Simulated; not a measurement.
# Calculations on SiH$_{3}$SBr

Part 1: Relaxation

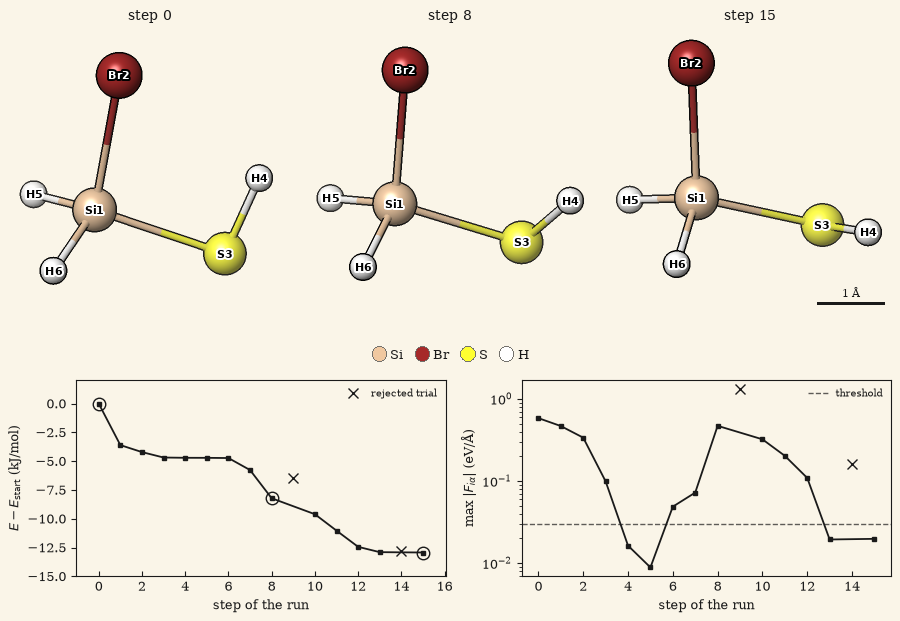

Frames of a relaxation of SiH3SBr, marked on the history of the run. The picture is a ball-and-stick view, seen at a tilt.

The run was meant to prepare an end point of a later path (reaction) calculation, from a guessed geometry; whether the relaxed structure still is that end point isn't judged here.

The calculation used RKS PBE0/def2-SVPD.

Input
```yaml
crystal:
  periodic: [false, false, false]
  atoms:
    - { symbol: Si, position_ang: [-0.432267, 0.352517, 0.141747] }
    - { symbol: Br, position_ang: [1.496198, 1.284892, -0.659214] }
    - { symbol: S, position_ang: [-0.055858, -1.760637, 0.127269] }
    - { symbol: H, position_ang: [1.186959, -1.498126, -0.349933] }
    - { symbol: H, position_ang: [-1.539074, 0.738632, -0.772202] }
    - { symbol: H, position_ang: [-0.656057, 0.882624, 1.512333] }
basis:
  gaussian: { orbitals: def2-SVPD }
hamiltonian:
  xc: pbe0
relax:
  f_tol: 0.03
  max_steps: 50
output:
  orbitals: {}
```

Launched with:
```bash
dft run input.yaml --threads 2 --pin off --max-ram 3072MiB --backend cpu --events-out ev --progress --plain --runs-dir out
```

What happens along the run?

Answer. The largest move after the best rigid fit is that of H4, 0.87 Å. Largest moves by element: H 0.87 Å, S 0.54 Å, Br 0.46 Å, Si 0.18 Å. Near-neighbour distances that change, for instance: Si1–Br2 2.287 → 2.235 Å, Si1–S3 2.146 → 2.139 Å. Among the angles between lasting bonds that change: Br2–Si1–S3 104.5° → 112.9°, S3–Si1–H5 112.5° → 105.5°, Si1–S3–H4 88.4° → 94.9°. Among other motions, groups turn about Si1–S3 by about 70°. Over 13 accepted moves (15 points after the start) the energy falls by 12.9 kJ/mol. Largest force component: 0.58 eV/Å at the start, 0.02 eV/Å at the end. The line search rejected the trial steps at points 9, 14 of the run, counted from 0. The forces were under the threshold at step 4 (counted from 0), but the run went on from there. Cost: 51 s on 2 threads of Intel(R) Xeon(R) Platinum 8259CL CPU @ 2.50GHz (Skylake/Cascade Lake) (shared host), peak memory 0.3 GiB. From step 0 to 8: H4 moves most (0.43 Å), energy −8.22 kJ/mol. From step 8 to 15: H4 moves most (0.46 Å), energy −4.71 kJ/mol.

Part 2: Relaxation

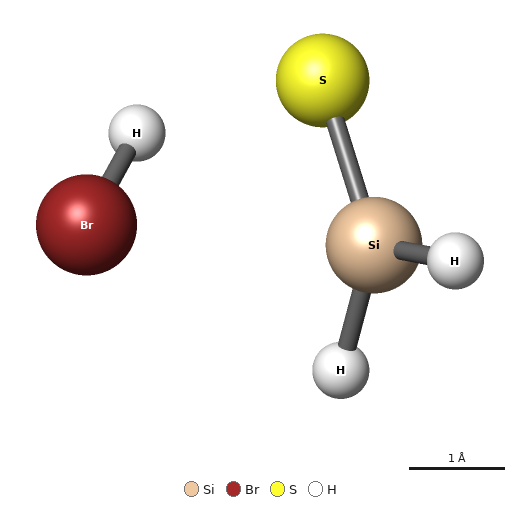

Starting structure of SiH3SBr. Style: ball-and-stick. Shown from a free direction.

The run was meant to prepare an end point of a later path (reaction) calculation, from a guessed geometry; whether the relaxed structure still is that end point isn't judged here.

These are results of RKS PBE0/def2-SVPD, not measurements.

Input
```yaml
crystal:
  periodic: [false, false, false]
  atoms:
    - { symbol: Si, position_ang: [-1.001713, 0.020061, 0.377454] }
    - { symbol: Br, position_ang: [2.285139, 0.761785, -0.91105] }
    - { symbol: S, position_ang: [-0.451089, -1.862765, 0.278183] }
    - { symbol: H, position_ang: [1.692711, -0.557204, -0.602365] }
    - { symbol: H, position_ang: [-1.709913, 0.746736, -0.711709] }
    - { symbol: H, position_ang: [-0.815235, 0.891287, 1.569487] }
basis:
  gaussian: { orbitals: def2-SVPD }
hamiltonian:
  xc: pbe0
relax:
  f_tol: 0.03
  max_steps: 50
```

Command:
```bash
dft run input.yaml --threads 2 --pin off --max-ram 3072MiB --backend cpu --events-out ev --progress --plain --runs-dir out
```

Question: Where does the relaxation end?

Answer: Br2 moves most after the best rigid fit: 0.53 Å. Largest moves by element: Br 0.53 Å, H 0.30 Å, S 0.28 Å, Si 0.12 Å. Near-neighbour distances that change, for instance: Si1–Br2 3.607 → 3.009 Å, Br2–H4 1.479 → 1.429 Å. After 9 accepted moves (10 points after the start) the energy has fallen by 7.51 kJ/mol. The largest force component goes from 0.83 to 0.0091 eV/Å. The line search rejected the trial step at point 6 of the run, counted from 0. The forces were under the threshold at step 7 (counted from 0), but the run went on from there. Cost: 36 s on 2 threads of Intel(R) Xeon(R) Platinum 8259CL CPU @ 2.50GHz (Skylake/Cascade Lake), on a shared host, peak memory 0.29 GiB.

Final geometry:

```xyz
6

Si   -0.8909    0.0032    0.3382
Br    1.7903    0.8497   -0.7341
S    -0.6941   -1.9531    0.3811
H     1.9747   -0.5671   -0.7134
H    -1.5241    0.7652   -0.7764
H    -0.6561    0.9020    1.5047
```

After the run, drawn alike:

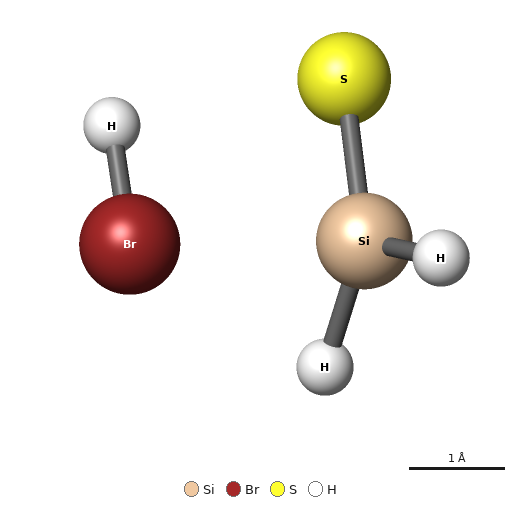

Limits of the set-up: the start holds two separate molecules, 2.7 Å apart at their closest, whose relative position is a soft coordinate and is computed without a dispersion correction.

Part 3: Path

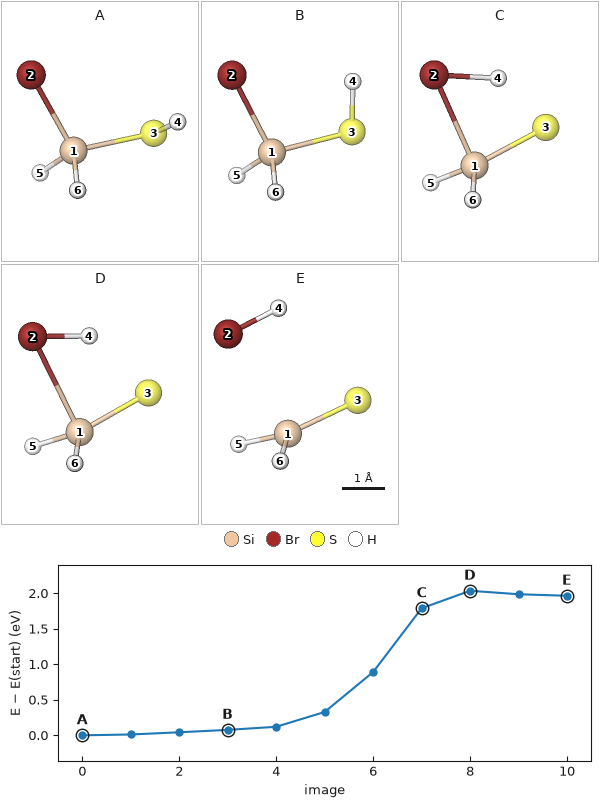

NEB run on SiH$_{3}$SBr. Images are numbered from 0 (start) to 10 (end). Frames A to E are images 0, 3, 7, 8, 10. Style: ball-and-stick. Shown at a tilt.

Computed with RKS PBE0/def2-SVPD. Run with 9 movable images; climbing image; force threshold 0.05 eV/Å; iteration limit 60; starting path through a guess of the saddle point.

Describe the mechanism and the energy profile.

Forward barrier 2.04 eV, backward barrier 0.07 eV, with image 8 at the top; the reaction energy is +1.96 eV. Breaking: S3–H4 (1.35 → 2.17 at the top → 3.20 Å), Si1–Br2 (2.23 → 2.73 at the top → 3.01 Å). Forming: Br2–H4 (3.73 → 1.50 at the top → 1.43 Å). The band converged in 8 iterations. The largest component of the band force went from 2.6 to 0.03 eV/Å. The climbing image converged on the top of the path. Its vibrational analysis gives one imaginary mode (278i cm⁻¹), as a transition state must have.
